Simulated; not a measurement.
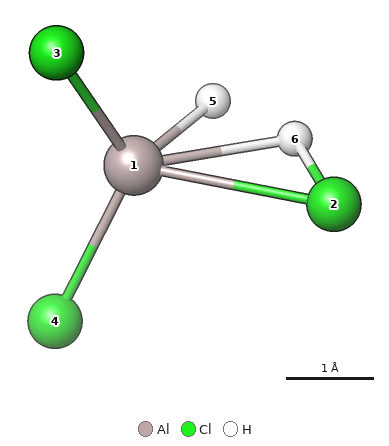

Fig. 1: The input geometry (ball-and-stick view, seen at a tilt; atoms are numbered from 1 in the order of the input). Sticks mark near contacts. Bond lengths as drawn: Al–Cl 2.12 to 2.46 Å, Al–H 1.66 to 1.96 Å and Cl–H 1.47 Å.

AlH2Cl3: molecular dynamics (part 1 of 5)

System: AlH2Cl3.
Method: RKS B3LYP/cc-pVDZ.

It belongs to a series of runs on one base structure; here: dynamics from the highest image of the converged band. Figures and captions count atoms from 1; the log counts them from 0 in places.

**Log**
```
Engine: dft, x86_64-unknown-linux-gnu
Functional definition: B3LYP
  parameter a0 = 0.2
  parameter ax = 0.72
  parameter ac = 0.81
  exchange = (1 - a0 - ax)*slater_x + ax*b88_x + a0*exact_x
  correlation = (1 - ac)*vwn_rpa_c + ac*lyp_c
925 factors; integrals over basis functions are off by at most 3.9e-4 eV
mean field evaluation 1: about -44202.0884 eV, gradient 1.9e1 eV
mean field evaluation 2: about -44201.9728 eV, gradient 2.0e1 eV
mean field evaluation 4: about -44203.0736 eV, gradient 5.4e-1 eV
mean field evaluation 8: about -44203.0768 eV, gradient 5.2e-3 eV
mean field -44203.07679775 eV, -1624.4331103958 hartree, gradient 2.9e-5 eV, S^2 0.000000; 0 other end points of the search recorded, 0 dependent functions left out
the calculation of the forces begins
reference -44203.07704619 eV, -1624.4331195256 hartree; 33, 33 occupied and 49, 49 virtual orbitals, 925 factors
md step     0: t =     0.00 fs  T =   300.0 K  F+E_penalty+E_count = -44203.07679775 eV  E_kin = 0.155112 eV  conserved = -44202.92168575 eV  (22 SCF iters)
these checks for a lower state are left out or cut short: starts, cluster_reference, orbital_swaps, neighbouring_geometries, increment
925 factors; integrals over basis functions are off by at most 3.8e-4 eV
mean field evaluation 16: about -44203.0763 eV, gradient 2.3e-4 eV
mean field -44203.07630702 eV, -1624.4330923619 hartree, gradient 2.3e-5 eV, S^2 0.000000; 0 other end points of the search recorded, 0 dependent functions left out
the calculation of the forces begins
reference -44203.07655550 eV, -1624.4331014931 hartree; 33, 33 occupied and 49, 49 virtual orbitals, 925 factors
md step     1: t =     0.50 fs  T =   299.1 K  F+E_penalty+E_count = -44203.07630702 eV  E_kin = 0.154622 eV  conserved = -44202.92168466 eV  (21 SCF iters)
[... from here on the SCF iterations and repeated set-up lines of each step are left out, up to the last step ...]
md step     2: t =     1.00 fs  T =   296.1 K  F+E_penalty+E_count = -44203.07479789 eV  E_kin = 0.153116 eV  conserved = -44202.92168165 eV  (21 SCF iters)
md step     3: t =     1.50 fs  T =   291.3 K  F+E_penalty+E_count = -44203.07231600 eV  E_kin = 0.150639 eV  conserved = -44202.92167694 eV  (21 SCF iters)
md step     4: t =     2.00 fs  T =   284.8 K  F+E_penalty+E_count = -44203.06893508 eV  E_kin = 0.147264 eV  conserved = -44202.92167081 eV  (20 SCF iters)
md step     5: t =     2.50 fs  T =   276.7 K  F+E_penalty+E_count = -44203.06475345 eV  E_kin = 0.143090 eV  conserved = -44202.92166325 eV  (21 SCF iters)
md step     6: t =     3.00 fs  T =   267.4 K  F+E_penalty+E_count = -44203.05989100 eV  E_kin = 0.138236 eV  conserved = -44202.92165488 eV  (21 SCF iters)
md step     7: t =     3.50 fs  T =   256.9 K  F+E_penalty+E_count = -44203.05448361 eV  E_kin = 0.132838 eV  conserved = -44202.92164580 eV  (20 SCF iters)
md step     8: t =     4.00 fs  T =   245.7 K  F+E_penalty+E_count = -44203.04867875 eV  E_kin = 0.127043 eV  conserved = -44202.92163610 eV  (21 SCF iters)
md step     9: t =     4.50 fs  T =   234.0 K  F+E_penalty+E_count = -44203.04263092 eV  E_kin = 0.121005 eV  conserved = -44202.92162637 eV  (21 SCF iters)
md step    10: t =     5.00 fs  T =   222.2 K  F+E_penalty+E_count = -44203.03649561 eV  E_kin = 0.114879 eV  conserved = -44202.92161679 eV  (21 SCF iters)
md step    11: t =     5.50 fs  T =   210.5 K  F+E_penalty+E_count = -44203.03042493 eV  E_kin = 0.108817 eV  conserved = -44202.92160779 eV  (21 SCF iters)
md step    12: t =     6.00 fs  T =   199.1 K  F+E_penalty+E_count = -44203.02456249 eV  E_kin = 0.102963 eV  conserved = -44202.92159953 eV  (21 SCF iters)
md step    13: t =     6.50 fs  T =   188.5 K  F+E_penalty+E_count = -44203.01903947 eV  E_kin = 0.097447 eV  conserved = -44202.92159239 eV  (18 SCF iters)
md step    14: t =     7.00 fs  T =   178.7 K  F+E_penalty+E_count = -44203.01397069 eV  E_kin = 0.092384 eV  conserved = -44202.92158650 eV  (17 SCF iters)
md step    15: t =     7.50 fs  T =   169.9 K  F+E_penalty+E_count = -44203.00945167 eV  E_kin = 0.087870 eV  conserved = -44202.92158194 eV  (18 SCF iters)
md step    16: t =     8.00 fs  T =   162.4 K  F+E_penalty+E_count = -44203.00555644 eV  E_kin = 0.083978 eV  conserved = -44202.92157881 eV  (18 SCF iters)
md step    17: t =     8.50 fs  T =   156.2 K  F+E_penalty+E_count = -44203.00233586 eV  E_kin = 0.080759 eV  conserved = -44202.92157702 eV  (18 SCF iters)
md step    18: t =     9.00 fs  T =   151.3 K  F+E_penalty+E_count = -44202.99981762 eV  E_kin = 0.078241 eV  conserved = -44202.92157684 eV  (18 SCF iters)
md step    19: t =     9.50 fs  T =   147.8 K  F+E_penalty+E_count = -44202.99800551 eV  E_kin = 0.076427 eV  conserved = -44202.92157802 eV  (18 SCF iters)
md step    20: t =    10.00 fs  T =   145.6 K  F+E_penalty+E_count = -44202.99688120 eV  E_kin = 0.075301 eV  conserved = -44202.92158054 eV  (18 SCF iters)
md step    21: t =    10.50 fs  T =   144.7 K  F+E_penalty+E_count = -44202.99640553 eV  E_kin = 0.074821 eV  conserved = -44202.92158417 eV  (21 SCF iters)
md step    22: t =    11.00 fs  T =   144.9 K  F+E_penalty+E_count = -44202.99652107 eV  E_kin = 0.074932 eV  conserved = -44202.92158874 eV  (23 SCF iters)
md step    23: t =    11.50 fs  T =   146.1 K  F+E_penalty+E_count = -44202.99715488 eV  E_kin = 0.075561 eV  conserved = -44202.92159408 eV  (21 SCF iters)
md step    24: t =    12.00 fs  T =   148.2 K  F+E_penalty+E_count = -44202.99822185 eV  E_kin = 0.076622 eV  conserved = -44202.92159991 eV  (21 SCF iters)
md step    25: t =    12.50 fs  T =   150.9 K  F+E_penalty+E_count = -44202.99962851 eV  E_kin = 0.078022 eV  conserved = -44202.92160617 eV  (21 SCF iters)
md step    26: t =    13.00 fs  T =   154.1 K  F+E_penalty+E_count = -44203.00127637 eV  E_kin = 0.079664 eV  conserved = -44202.92161242 eV  (21 SCF iters)
md step    27: t =    13.50 fs  T =   157.5 K  F+E_penalty+E_count = -44203.00306640 eV  E_kin = 0.081448 eV  conserved = -44202.92161854 eV  (22 SCF iters)
md step    28: t =    14.00 fs  T =   161.1 K  F+E_penalty+E_count = -44203.00490257 eV  E_kin = 0.083278 eV  conserved = -44202.92162420 eV  (21 SCF iters)
md step    29: t =    14.50 fs  T =   164.5 K  F+E_penalty+E_count = -44203.00669596 eV  E_kin = 0.085067 eV  conserved = -44202.92162921 eV  (21 SCF iters)
md step    30: t =    15.00 fs  T =   167.8 K  F+E_penalty+E_count = -44203.00836824 eV  E_kin = 0.086735 eV  conserved = -44202.92163319 eV  (21 SCF iters)
md step    31: t =    15.50 fs  T =   170.6 K  F+E_penalty+E_count = -44203.00985582 eV  E_kin = 0.088220 eV  conserved = -44202.92163626 eV  (21 SCF iters)
md step    32: t =    16.00 fs  T =   173.1 K  F+E_penalty+E_count = -44203.01111222 eV  E_kin = 0.089474 eV  conserved = -44202.92163809 eV  (20 SCF iters)
md step    33: t =    16.50 fs  T =   175.0 K  F+E_penalty+E_count = -44203.01211156 eV  E_kin = 0.090473 eV  conserved = -44202.92163848 eV  (21 SCF iters)
md step    34: t =    17.00 fs  T =   176.4 K  F+E_penalty+E_count = -44203.01285106 eV  E_kin = 0.091214 eV  conserved = -44202.92163732 eV  (21 SCF iters)
md step    35: t =    17.50 fs  T =   177.4 K  F+E_penalty+E_count = -44203.01335327 eV  E_kin = 0.091719 eV  conserved = -44202.92163454 eV  (21 SCF iters)
md step    36: t =    18.00 fs  T =   178.0 K  F+E_penalty+E_count = -44203.01366735 eV  E_kin = 0.092038 eV  conserved = -44202.92162967 eV  (21 SCF iters)
md step    37: t =    18.50 fs  T =   178.4 K  F+E_penalty+E_count = -44203.01387186 eV  E_kin = 0.092249 eV  conserved = -44202.92162318 eV  (21 SCF iters)
md step    38: t =    19.00 fs  T =   178.8 K  F+E_penalty+E_count = -44203.01407409 eV  E_kin = 0.092459 eV  conserved = -44202.92161477 eV  (21 SCF iters)
md step    39: t =    19.50 fs  T =   179.5 K  F+E_penalty+E_count = -44203.01441182 eV  E_kin = 0.092807 eV  conserved = -44202.92160446 eV  (23 SCF iters)
md step    40: t =    20.00 fs  T =   180.8 K  F+E_penalty+E_count = -44203.01505334 eV  E_kin = 0.093461 eV  conserved = -44202.92159221 eV  (23 SCF iters)
md step    41: t =    20.50 fs  T =   183.0 K  F+E_penalty+E_count = -44203.01619757 eV  E_kin = 0.094619 eV  conserved = -44202.92157818 eV  (23 SCF iters)
md step    42: t =    21.00 fs  T =   186.7 K  F+E_penalty+E_count = -44203.01807299 eV  E_kin = 0.096510 eV  conserved = -44202.92156249 eV  (23 SCF iters)
md step    43: t =    21.50 fs  T =   192.2 K  F+E_penalty+E_count = -44203.02093591 eV  E_kin = 0.099390 eV  conserved = -44202.92154546 eV  (23 SCF iters)
md step    44: t =    22.00 fs  T =   200.3 K  F+E_penalty+E_count = -44203.02506653 eV  E_kin = 0.103539 eV  conserved = -44202.92152761 eV  (23 SCF iters)
md step    45: t =    22.50 fs  T =   211.3 K  F+E_penalty+E_count = -44203.03076198 eV  E_kin = 0.109252 eV  conserved = -44202.92151006 eV  (23 SCF iters)
md step    46: t =    23.00 fs  T =   226.0 K  F+E_penalty+E_count = -44203.03832326 eV  E_kin = 0.116829 eV  conserved = -44202.92149437 eV  (23 SCF iters)
md step    47: t =    23.50 fs  T =   244.8 K  F+E_penalty+E_count = -44203.04803425 eV  E_kin = 0.126551 eV  conserved = -44202.92148312 eV  (23 SCF iters)
md step    48: t =    24.00 fs  T =   268.2 K  F+E_penalty+E_count = -44203.06012754 eV  E_kin = 0.138647 eV  conserved = -44202.92148020 eV  (23 SCF iters)
md step    49: t =    24.50 fs  T =   296.4 K  F+E_penalty+E_count = -44203.07473318 eV  E_kin = 0.153242 eV  conserved = -44202.92149106 eV  (23 SCF iters)
md step    50: t =    25.00 fs  T =   329.3 K  F+E_penalty+E_count = -44203.09180766 eV  E_kin = 0.170285 eV  conserved = -44202.92152244 eV  (23 SCF iters)
md step    51: t =    25.50 fs  T =   366.4 K  F+E_penalty+E_count = -44203.11104830 eV  E_kin = 0.189468 eV  conserved = -44202.92158070 eV  (23 SCF iters)
md step    52: t =    26.00 fs  T =   406.4 K  F+E_penalty+E_count = -44203.13181774 eV  E_kin = 0.210149 eV  conserved = -44202.92166890 eV  (23 SCF iters)
md step    53: t =    26.50 fs  T =   447.5 K  F+E_penalty+E_count = -44203.15313204 eV  E_kin = 0.231353 eV  conserved = -44202.92177870 eV  (23 SCF iters)
md step    54: t =    27.00 fs  T =   487.3 K  F+E_penalty+E_count = -44203.17381400 eV  E_kin = 0.251931 eV  conserved = -44202.92188274 eV  (23 SCF iters)
md step    55: t =    27.50 fs  T =   524.1 K  F+E_penalty+E_count = -44203.19292057 eV  E_kin = 0.270990 eV  conserved = -44202.92193048 eV  (23 SCF iters)
md step    56: t =    28.00 fs  T =   558.2 K  F+E_penalty+E_count = -44203.21047354 eV  E_kin = 0.288610 eV  conserved = -44202.92186314 eV  (24 SCF iters)
md step    57: t =    28.50 fs  T =   592.9 K  F+E_penalty+E_count = -44203.22823351 eV  E_kin = 0.306573 eV  conserved = -44202.92166061 eV  (24 SCF iters)
md step    58: t =    29.00 fs  T =   635.2 K  F+E_penalty+E_count = -44203.24983157 eV  E_kin = 0.328434 eV  conserved = -44202.92139780 eV  (24 SCF iters)
md step    59: t =    29.50 fs  T =   692.9 K  F+E_penalty+E_count = -44203.27950367 eV  E_kin = 0.358260 eV  conserved = -44202.92124369 eV  (23 SCF iters)
md step    60: t =    30.00 fs  T =   770.2 K  F+E_penalty+E_count = -44203.31957520 eV  E_kin = 0.398229 eV  conserved = -44202.92134606 eV  (23 SCF iters)
md step    61: t =    30.50 fs  T =   863.9 K  F+E_penalty+E_count = -44203.36837302 eV  E_kin = 0.446683 eV  conserved = -44202.92169019 eV  (23 SCF iters)
md step    62: t =    31.00 fs  T =   964.0 K  F+E_penalty+E_count = -44203.42051974 eV  E_kin = 0.498426 eV  conserved = -44202.92209423 eV  (23 SCF iters)
md step    63: t =    31.50 fs  T =  1058.5 K  F+E_penalty+E_count = -44203.46964101 eV  E_kin = 0.547285 eV  conserved = -44202.92235553 eV  (23 SCF iters)
md step    64: t =    32.00 fs  T =  1139.3 K  F+E_penalty+E_count = -44203.51143538 eV  E_kin = 0.589053 eV  conserved = -44202.92238260 eV  (23 SCF iters)
md step    65: t =    32.50 fs  T =  1204.9 K  F+E_penalty+E_count = -44203.54517093 eV  E_kin = 0.622963 eV  conserved = -44202.92220759 eV  (23 SCF iters)
md step    66: t =    33.00 fs  T =  1259.8 K  F+E_penalty+E_count = -44203.57330953 eV  E_kin = 0.651384 eV  conserved = -44202.92192534 eV  (23 SCF iters)
md step    67: t =    33.50 fs  T =  1312.2 K  F+E_penalty+E_count = -44203.60009267 eV  E_kin = 0.678456 eV  conserved = -44202.92163704 eV  (23 SCF iters)
md step    68: t =    34.00 fs  T =  1370.3 K  F+E_penalty+E_count = -44203.62994600 eV  E_kin = 0.708518 eV  conserved = -44202.92142761 eV  (23 SCF iters)
md step    69: t =    34.50 fs  T =  1440.4 K  F+E_penalty+E_count = -44203.66609999 eV  E_kin = 0.744735 eV  conserved = -44202.92136533 eV  (23 SCF iters)
md step    70: t =    35.00 fs  T =  1524.0 K  F+E_penalty+E_count = -44203.70949375 eV  E_kin = 0.787993 eV  conserved = -44202.92150118 eV  (22 SCF iters)
md step    71: t =    35.50 fs  T =  1617.2 K  F+E_penalty+E_count = -44203.75801407 eV  E_kin = 0.836164 eV  conserved = -44202.92185057 eV  (22 SCF iters)
md step    72: t =    36.00 fs  T =  1709.8 K  F+E_penalty+E_count = -44203.80637786 eV  E_kin = 0.884031 eV  conserved = -44202.92234721 eV  (22 SCF iters)
md step    73: t =    36.50 fs  T =  1788.2 K  F+E_penalty+E_count = -44203.84733849 eV  E_kin = 0.924550 eV  conserved = -44202.92278862 eV  (21 SCF iters)
md step    74: t =    37.00 fs  T =  1841.4 K  F+E_penalty+E_count = -44203.87491186 eV  E_kin = 0.952057 eV  conserved = -44202.92285444 eV  (22 SCF iters)
md step    75: t =    37.50 fs  T =  1869.8 K  F+E_penalty+E_count = -44203.88906755 eV  E_kin = 0.966740 eV  conserved = -44202.92232794 eV  (23 SCF iters)
md step    76: t =    38.00 fs  T =  1889.5 K  F+E_penalty+E_count = -44203.89841920 eV  E_kin = 0.976948 eV  conserved = -44202.92147075 eV  (23 SCF iters)
md step    77: t =    38.50 fs  T =  1924.1 K  F+E_penalty+E_count = -44203.91585672 eV  E_kin = 0.994831 eV  conserved = -44202.92102607 eV  (23 SCF iters)
md step    78: t =    39.00 fs  T =  1985.0 K  F+E_penalty+E_count = -44203.94780258 eV  E_kin = 1.026333 eV  conserved = -44202.92147007 eV  (23 SCF iters)
md step    79: t =    39.50 fs  T =  2060.3 K  F+E_penalty+E_count = -44203.98764503 eV  E_kin = 1.065248 eV  conserved = -44202.92239741 eV  (23 SCF iters)
md step    80: t =    40.00 fs  T =  2124.5 K  F+E_penalty+E_count = -44204.02149051 eV  E_kin = 1.098467 eV  conserved = -44202.92302328 eV  (23 SCF iters)
md step    81: t =    40.50 fs  T =  2159.5 K  F+E_penalty+E_count = -44204.03952619 eV  E_kin = 1.116529 eV  conserved = -44202.92299674 eV  (23 SCF iters)
md step    82: t =    41.00 fs  T =  2164.5 K  F+E_penalty+E_count = -44204.04162767 eV  E_kin = 1.119130 eV  conserved = -44202.92249742 eV  (23 SCF iters)
md step    83: t =    41.50 fs  T =  2153.2 K  F+E_penalty+E_count = -44204.03514633 eV  E_kin = 1.113271 eV  conserved = -44202.92187559 eV  (23 SCF iters)
md step    84: t =    42.00 fs  T =  2143.5 K  F+E_penalty+E_count = -44204.02967189 eV  E_kin = 1.108271 eV  conserved = -44202.92140048 eV  (23 SCF iters)
md step    85: t =    42.50 fs  T =  2149.7 K  F+E_penalty+E_count = -44204.03268617 eV  E_kin = 1.111472 eV  conserved = -44202.92121454 eV  (21 SCF iters)
md step    86: t =    43.00 fs  T =  2177.3 K  F+E_penalty+E_count = -44204.04712032 eV  E_kin = 1.125752 eV  conserved = -44202.92136800 eV  (23 SCF iters)
md step    87: t =    43.50 fs  T =  2221.6 K  F+E_penalty+E_count = -44204.07048386 eV  E_kin = 1.148649 eV  conserved = -44202.92183491 eV  (23 SCF iters)
md step    88: t =    44.00 fs  T =  2268.5 K  F+E_penalty+E_count = -44204.09538151 eV  E_kin = 1.172902 eV  conserved = -44202.92247931 eV  (23 SCF iters)
md step    89: t =    44.50 fs  T =  2299.4 K  F+E_penalty+E_count = -44204.11188188 eV  E_kin = 1.188879 eV  conserved = -44202.92300332 eV  (23 SCF iters)
md step    90: t =    45.00 fs  T =  2300.2 K  F+E_penalty+E_count = -44204.11231531 eV  E_kin = 1.189320 eV  conserved = -44202.92299525 eV  (23 SCF iters)
md step    91: t =    45.50 fs  T =  2272.8 K  F+E_penalty+E_count = -44204.09737594 eV  E_kin = 1.175129 eV  conserved = -44202.92224717 eV  (23 SCF iters)
md step    92: t =    46.00 fs  T =  2238.5 K  F+E_penalty+E_count = -44204.07861262 eV  E_kin = 1.157402 eV  conserved = -44202.92121032 eV  (23 SCF iters)
md step    93: t =    46.50 fs  T =  2225.1 K  F+E_penalty+E_count = -44204.07128602 eV  E_kin = 1.150446 eV  conserved = -44202.92084020 eV  (23 SCF iters)
md step    94: t =    47.00 fs  T =  2242.0 K  F+E_penalty+E_count = -44204.08072881 eV  E_kin = 1.159201 eV  conserved = -44202.92152803 eV  (23 SCF iters)
md step    95: t =    47.50 fs  T =  2271.4 K  F+E_penalty+E_count = -44204.09695297 eV  E_kin = 1.174380 eV  conserved = -44202.92257289 eV  (29 SCF iters)
md step    96: t =    48.00 fs  T =  2284.8 K  F+E_penalty+E_count = -44204.10442763 eV  E_kin = 1.181340 eV  conserved = -44202.92308739 eV  (28 SCF iters)
md step    97: t =    48.50 fs  T =  2267.0 K  F+E_penalty+E_count = -44204.09501307 eV  E_kin = 1.172153 eV  conserved = -44202.92285957 eV  (29 SCF iters)
md step    98: t =    49.00 fs  T =  2223.2 K  F+E_penalty+E_count = -44204.07171967 eV  E_kin = 1.149500 eV  conserved = -44202.92222006 eV  (28 SCF iters)
md step    99: t =    49.50 fs  T =  2171.3 K  F+E_penalty+E_count = -44204.04421881 eV  E_kin = 1.122647 eV  conserved = -44202.92157228 eV  (29 SCF iters)
md step   100: t =    50.00 fs  T =  2130.4 K  F+E_penalty+E_count = -44204.02265722 eV  E_kin = 1.101485 eV  conserved = -44202.92117191 eV  (29 SCF iters)
md step   101: t =    50.50 fs  T =  2112.6 K  F+E_penalty+E_count = -44204.01342291 eV  E_kin = 1.092294 eV  conserved = -44202.92112878 eV  (29 SCF iters)
md step   102: t =    51.00 fs  T =  2119.3 K  F+E_penalty+E_count = -44204.01721058 eV  E_kin = 1.095756 eV  conserved = -44202.92145464 eV  (25 SCF iters)
md step   103: t =    51.50 fs  T =  2140.6 K  F+E_penalty+E_count = -44204.02882141 eV  E_kin = 1.106755 eV  conserved = -44202.92206679 eV  (28 SCF iters)
md step   104: t =    52.00 fs  T =  2158.3 K  F+E_penalty+E_count = -44204.03866459 eV  E_kin = 1.115928 eV  conserved = -44202.92273679 eV  (28 SCF iters)
md step   105: t =    52.50 fs  T =  2153.7 K  F+E_penalty+E_count = -44204.03660110 eV  E_kin = 1.113538 eV  conserved = -44202.92306318 eV  (28 SCF iters)
md step   106: t =    53.00 fs  T =  2118.9 K  F+E_penalty+E_count = -44204.01818229 eV  E_kin = 1.095532 eV  conserved = -44202.92265014 eV  (28 SCF iters)
md step   107: t =    53.50 fs  T =  2066.8 K  F+E_penalty+E_count = -44203.99018703 eV  E_kin = 1.068599 eV  conserved = -44202.92158795 eV  (28 SCF iters)
md step   108: t =    54.00 fs  T =  2026.6 K  F+E_penalty+E_count = -44203.96856521 eV  E_kin = 1.047833 eV  conserved = -44202.92073187 eV  (24 SCF iters)
md step   109: t =    54.50 fs  T =  2020.8 K  F+E_penalty+E_count = -44203.96579389 eV  E_kin = 1.044848 eV  conserved = -44202.92094564 eV  (22 SCF iters)
md step   110: t =    55.00 fs  T =  2044.0 K  F+E_penalty+E_count = -44203.97880357 eV  E_kin = 1.056814 eV  conserved = -44202.92199004 eV  (29 SCF iters)
md step   111: t =    55.50 fs  T =  2068.4 K  F+E_penalty+E_count = -44203.99228615 eV  E_kin = 1.069438 eV  conserved = -44202.92284818 eV  (28 SCF iters)
md step   112: t =    56.00 fs  T =  2069.8 K  F+E_penalty+E_count = -44203.99311760 eV  E_kin = 1.070188 eV  conserved = -44202.92293009 eV  (28 SCF iters)
md step   113: t =    56.50 fs  T =  2044.5 K  F+E_penalty+E_count = -44203.97948364 eV  E_kin = 1.057089 eV  conserved = -44202.92239443 eV  (29 SCF iters)
md step   114: t =    57.00 fs  T =  2006.7 K  F+E_penalty+E_count = -44203.95920562 eV  E_kin = 1.037521 eV  conserved = -44202.92168460 eV  (29 SCF iters)
md step   115: t =    57.50 fs  T =  1976.8 K  F+E_penalty+E_count = -44203.94322252 eV  E_kin = 1.022076 eV  conserved = -44202.92114675 eV  (29 SCF iters)
md step   116: t =    58.00 fs  T =  1971.0 K  F+E_penalty+E_count = -44203.94003819 eV  E_kin = 1.019085 eV  conserved = -44202.92095339 eV  (22 SCF iters)
md step   117: t =    58.50 fs  T =  1995.2 K  F+E_penalty+E_count = -44203.95274541 eV  E_kin = 1.031592 eV  conserved = -44202.92115293 eV  (22 SCF iters)
md step   118: t =    59.00 fs  T =  2043.3 K  F+E_penalty+E_count = -44203.97815019 eV  E_kin = 1.056450 eV  conserved = -44202.92169983 eV  (22 SCF iters)
```

Run time: the B3LYP/cc-pVDZ dynamics run behind this (6 atoms in its input) needed 5.4 min of wall time on 2 threads of Intel Xeon at 2.6 GHz (Ice Lake), with a peak memory of 0.2 GiB. Launch command: `dft run input.yaml --threads 2 --pin off --max-ram 3072MiB --backend cpu --events-out ev --progress --plain --runs-dir out`. The host was shared, and the program was a development build.
